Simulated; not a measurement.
## Single-point calculation, with input and output: Mg

Mg (P6₃/mmc, 2 atoms in the cell), computed with DFT r2SCAN, scalar-relativistic, plane waves, PAW, no spin polarisation.

Figures and captions count atoms from 1; the log counts them from 0 in places.

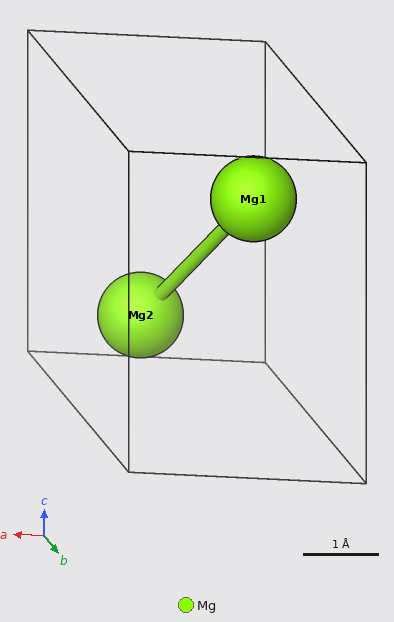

*The input geometry (ball-and-stick view of the cell of the calculation, seen at an oblique angle; atoms are numbered from 1 in the order of the input). An atom can appear more than once, as a periodic image.*

Near neighbours in the periodic cell (some may lie outside the picture): Mg has 12 Mg at 3.20 to 3.21 Å.

**Input file**
```yaml
crystal:
  lattice:
    - [3.2099988915, 0.0, 0.0]
    - [-1.6049994458, 2.7799405861, 0.0]
    - [0.0, 0.0, 5.2130381998]
  atoms:
    - { symbol: Mg, position: [0.3333333333, 0.6666666667, 0.75] }
    - { symbol: Mg, position: [0.6666666667, 0.3333333333, 0.25] }
basis:
  ecutwfc: 500
  ecutrho_ratio: 4
kpoints:
  mp_grid: { grid: [12, 12, 8] }
hamiltonian:
  xc: r2scan
scf:
  occupations: { method: gaussian, width: 0.05 }
output:
  forces: true
  stress: true
  eigenvalues: true
```

Run as:
```bash
dft run input.yaml --threads 4 --pin off --max-ram 9216MiB --backend cpu --events-out ev --progress --plain --runs-dir out
```

**Log**
```
Engine: dft, aarch64-unknown-linux-gnu
Pseudopotentials: kind: paw
Pseudopotential: Mg, paw, valence charge 10, recommended cutoff 500 eV (meta_gga), Mg.paw
Functional definition: r2SCAN
  parameter k0 = 0.174
  parameter k1 = 0.065
  parameter a1 = 4.9479
  exchange = r2scan_x(k0 = k0, k1 = k1, a1 = a1)
  correlation = r2scan_c
Crystal: 2 atoms, lattice volume = 46.519 Å³
Basis set: ecut = 500 eV, 1165 PW (Γ), exchange–correlation on 96×96×160 points (64 copies of the dense FFT grid, shifted against one another)
Bands: 14, of which v1, the nominal top of the filled ones, is band 10 counted from 1 (9 counted from 0)
Symmetry: 24 space group operations
Space group: P63/mmc (ITA 194), of the structure as read, at distance tolerance 3.6e-5 Å
k-points: 95 of 1152
Non-local potential: Mg, projectors of the file, l = 0: 3, l = 1: 2, l = 2: 1
PAW form: soft (Blöchl's): semilocal exchange-correlation on the pseudo side does not see the compensation charge
PAW frozen core: Mg, regenerated for the run's functional (the file was generated under x = pbe(κ = 0.804, μ = 0.2195149727645171), c = pbe(β = 0.06672455060314922))
PAW one-centre angular grid: Mg, 302 points (default); XC on 224 Gauss nodes
Initial density: superposition of atomic densities (neutral atoms: chi_scale 0, normalization atom), corrected by the library's trained network
Initial wavefunctions: pseudopotential atomic-orbital guess
Functional: x = r2scan, c = r2scan; τ floored in thin density (d = 2e-4 eV/Å³)
SCF iter   1: F=—  HF=-3852.798455 eV  |F-HF|=—  |Δ(HF+E_count)|=         —  Δρ=7.41e-3  dr2=8.29e-3  dr2_τ=5.83e-4  ethr=1.77e-3  ⟨swp⟩=5.6  Hψ=7350  notcnv=0
preconditioner: auto → none  [insulator: Δε(μ)=0.105 eV  Ē_g=7.357 eV  σ=0.050 eV  W_gap=0.73  n_scr=8 (ndim 8)  ℏωp=10.9 eV  f_vac=0.000  D(μ)=0.79/eV (n_scr^D=2)  ε∞_Penn≈3.2]
SCF iter   2: F=—  HF=-3852.806363 eV  |F-HF|=—  |Δ(HF+E_count)|=   7.91e-3  Δρ=2.43e-3  dr2=1.33e-3  dr2_τ=4.05e-5  ethr=4.15e-5  ⟨swp⟩=2.0  Hψ=3415  notcnv=0  defer=7
SCF iter   3: F=—  HF=-3852.806879 eV  |F-HF|=—  |Δ(HF+E_count)|=   5.15e-4  Δρ=4.38e-4  dr2=7.67e-5  dr2_τ=1.73e-6  ethr=6.65e-6  ⟨swp⟩=2.0  Hψ=2616  notcnv=0  defer=7
SCF iter   4: F=—  HF=-3852.806913 eV  |F-HF|=—  |Δ(HF+E_count)|=   3.40e-5  Δρ=2.85e-5  dr2=3.43e-7  dr2_τ=7.27e-9  ethr=3.84e-7  ⟨swp⟩=1.3  Hψ=1634  notcnv=0  defer=7
iter 5 did not close the SCF: its close was put off for the readings that it lacked (scf_convergence_deferred on its scf_iter line)
SCF iter   5: F=-3852.806913 eV  HF=-3852.806913 eV  |F-HF|=8.25e-9  |Δ(HF+E_count)|=   4.21e-7  Δρ=4.15e-6  dr2=2.84e-9  dr2_τ=7.35e-10  ethr=1.72e-9  ⟨swp⟩=2.3  Hψ=2198  notcnv=0  defer=7
SCF iter   6: F=-3852.806913 eV  HF=-3852.806913 eV  |F-HF|=9.69e-11  |Δ(HF+E_count)|=   9.15e-9  Δρ=6.89e-7  dr2=1.34e-10  dr2_τ=1.12e-11  ethr=1.42e-11  ⟨swp⟩=2.2  Hψ=4237  notcnv=0
SCF 1 converged in 6 iterations: F = -3852.806913 eV  dr2 = 1.34e-10
  greatest PAW one-centre occupation: 1.000 electrons in one spin orbital (limit 2), on the Mg atom at site 1 (counted from 0), in its partial waves of l = 0
```

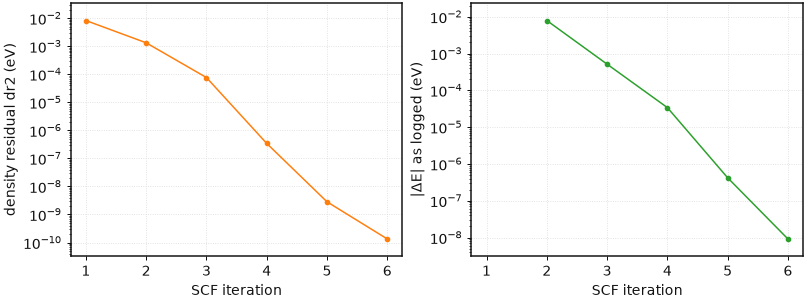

*Convergence of the self-consistent field: density residual dr2 and size of the energy change against the SCF iteration.*

The residual falls at every step.

```
SCF converged after 6 iterations
Free energy (F): -3852.806913 eV
Harris-Foulkes:  -3852.806913 eV  (|F-HF|=9.69e-11)
Internal energy: -3852.805895 eV  (E = F + TS)
E sigma→0 (E₀):  -3852.806404 eV
Entropy (-TS):   -0.001018 eV (-0.509 meV/atom)
Fermi energy:    5.453380 eV
--- Per-component energies (eV) ---
  E_band       = -745.954379
  E_kinetic    = 148.361173
  E_local      = -3253.630217  (includes V_loc(G=0)·N_el)
  E_nonlocal   = 191.716048
  E_hartree    = 1162.968055
  E_xc         = -52.597368
  E_vxc        = -76.372842  (∫ρ·V_xc dr)
  E_paw        = -592.645158  (= ΣΔE_a)
  E_vpaw       = -86.957202  (= ΣTr[D̂ρ^β])
  E_aug_tail   = -0.000003  (compensation charges beyond the density's cutoff)
  E_vtau       = 4.992902  (kinetic-family band-sum trace: ∫τ·v_τ [+ j·A + Jᵃ·Aᵃ] dr)
  E_ewald      = -1456.926009
  E_core_change = -0.052416  (= ΣΔE_core)
  E_smearing   = -0.001018  (= −TS)
  E_closure    = -0.000000  (closes the sum)
  Σ components = -3852.806913   (vs F -3852.806913, Δ=0.00e0)
--- Forces (eV/Å), atoms counted from 1 ---
  atom   1  Mg     0.00000000     0.00000000     0.00000000
  atom   2  Mg    -0.00000000    -0.00000000    -0.00000000
  max |Σ_I F_I| component: 1.39e-17 eV/Å
--- Stress (GPa, compression-positive) ---
       -0.829318      -0.000000      -0.000000
       -0.000000      -0.829318       0.000000
       -0.000000       0.000000      -1.866408
  P = ⅓ Tr σ = -1.1750 GPa (-11.750 kbar)
--- Band table (eV; the first three rows and the last of 95) ---
  k-point 0: bands = ["-73.4654", "-73.4625", "-38.5790", "-38.5504", "-38.5504", "-38.5461", "-38.5455", "-38.5455", "-1.7718", "3.6784", "4.3667", "17.1601", "17.1601", "17.3172"]
  k-point 1: bands = ["-73.4653", "-73.4626", "-38.5777", "-38.5502", "-38.5502", "-38.5474", "-38.5457", "-38.5457", "-1.6789", "2.6516", "5.5539", "17.1082", "17.2308", "17.2308"]
  k-point 2: bands = ["-73.4650", "-73.4629", "-38.5742", "-38.5509", "-38.5497", "-38.5497", "-38.5462", "-38.5462", "-1.4011", "1.5076", "7.1791", "15.1012", "17.4336", "17.4336"]
  k-point 94: bands = ["-73.4619", "-73.4619", "-38.5717", "-38.5717", "-38.5648", "-38.5648", "-38.5522", "-38.5522", "5.7341", "5.7341", "6.1715", "6.1715", "7.3989", "7.3989"]
```

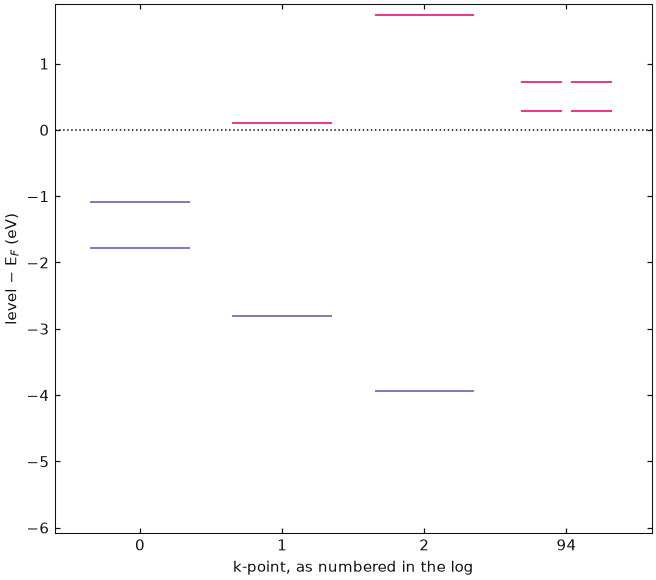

*Kohn–Sham levels near the Fermi level (dotted) at the few k-points that the log prints; levels within 0.02 eV of each other stand side by side.*

The system is metallic on the full mesh.

**Summary**

```csv
quantity,value
outcome,converged
space group (tolerance 0.01 Å),P6₃/mmc (194)
electrons treated,20
free energy,−3852.8069 eV
Fermi energy,5.453 eV
gap on the k-point mesh,none (metallic)
pressure,−1.18 GPa
largest force (length of the vector),under 0.001 eV/Å
hardware,"4 threads of Arm Neoverse V1, 24 GiB of memory available, shared host"
wall time,2.1 s (CPU time 7.5 s)
peak memory,0.44 GiB
```
